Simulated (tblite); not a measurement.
**Polarizability calculation of CH6BBrOSi**

- system: CH6BBrOSi
- method: GFN2-xTB, R-SCC, ALPB solvent toluene (tblite 0.8.0)

The geometry was optimised with GFN2-xTB.

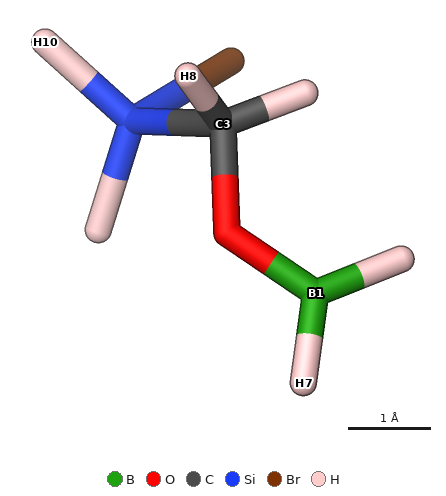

*The input geometry (stick view, seen at a tilt; atoms are numbered from 1 in the order of the input).*

### Input file (script.py)
```python
import json
import numpy as np
from tblite.interface import Calculator
from tblite.library import ffi
from tblite.interface import symbols_to_numbers

symbols = list(map(str, np.loadtxt("molecule.xyz", skiprows=2, usecols=0, dtype=str, ndmin=1)))
numbers = np.array(symbols_to_numbers(symbols))
positions = np.loadtxt("molecule.xyz", skiprows=2, usecols=(1, 2, 3), ndmin=2) / 0.52917721

def dipole(field):
    xtb = Calculator("GFN2-xTB", numbers, positions, charge=0, uhf=0)
    xtb.set("verbosity", 0)
    xtb.set("accuracy", 0.01)
    xtb.add("alpb-solvation", "toluene", "bar1mol")
    xtb.add("electric-field", ffi.new("double[3]", list(field)))
    return xtb.singlepoint()

F = 0.002  # field step, atomic units
res = dipole([0.0, 0.0, 0.0])
alpha = np.array([(dipole(F * v).get('dipole') - dipole(-F * v).get('dipole')) / (2 * F) for v in np.eye(3)])
print(f"E = {res.get('energy'):.8f} Eh")
print("polarizability tensor (bohr^3)")
for row in alpha:
    print("".join(f"{v:12.4f}" for v in row))
w = np.linalg.eigvalsh((alpha + alpha.T) / 2)
print("principal values", np.round(w, 3), " isotropic %.3f" % w.mean())
out = {k: np.asarray(res.get(k)).tolist() for k in ("energy", "gradient", "charges", "dipole", "orbital-energies", "orbital-occupations")}
out.update(symbols=symbols, positions=(positions * 0.529177210903).tolist(), alpha=alpha.tolist())
json.dump(out, open("results.json", "w"))
```

### File molecule.xyz
```
11

B     -1.912505    -0.804435    -0.314640
O     -1.171895     0.257037    -0.050432
C      0.026762     0.231148     0.707385
Si     1.438024     0.747946    -0.471198
Br     2.876473    -0.937709    -0.587957
H     -1.641822    -1.880999     0.091222
H     -2.854777    -0.601357    -0.981617
H     -0.088091     0.951158     1.523628
H      0.180844    -0.758105     1.154425
H      2.213427     1.858696     0.062253
H      0.933561     0.936620    -1.820084
```

Hardware: 1 thread of Arm Neoverse V1, 24 GiB of memory available, shared host.

Run as:
```bash
python script.py
```

### The program's output
```
E = -16.40282914 Eh
polarizability tensor (bohr^3)
    119.7835    -18.9306     -0.9102
    -18.9346    110.6295      3.1778
     -0.9121      3.1779     80.5407
principal values [ 80.169  95.968 134.817]  isotropic 103.651
```

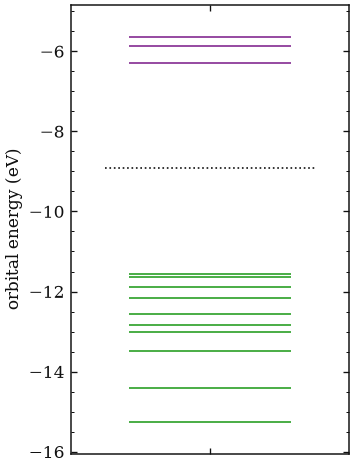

*Orbital energies near the frontier; the dotted line parts filled from empty levels, and levels within 0.02 eV of each other stand side by side.*

Highest filled −11.56 eV, lowest empty −6.28 eV, 5.28 eV apart.

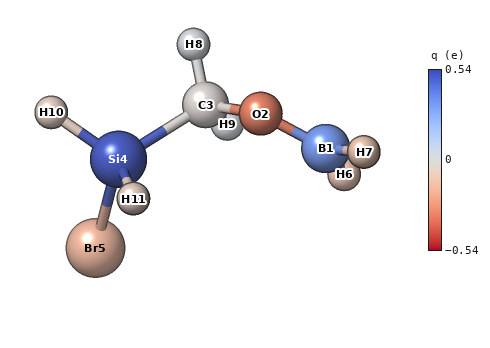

*Mulliken charges, as the colour of each atom (ball-and-stick view, seen at a tilt; atoms are numbered from 1 in the order of the input).*

By element: B +0.33, O −0.33, C −0.02, Si +0.51, Br −0.19 and H −0.13 to +0.02 e.

### Key numbers

```json
{"quantity": "outcome", "value": "converged"}
{"quantity": "total energy", "value": "−16.402829 hartree"}
{"quantity": "basis functions", "value": "36"}
{"quantity": "largest force", "value": "0.005 eV/Å"}
{"quantity": "HOMO", "value": "−11.56 eV"}
{"quantity": "LUMO", "value": "−6.28 eV"}
{"quantity": "dipole moment", "value": "5.02 D"}
{"quantity": "peak memory", "value": "0.07 GiB"}
```

The tblite run behind this (11 atoms in its input) took 0.2 s on one thread of Arm Neoverse V1. The machine was shared with other jobs.
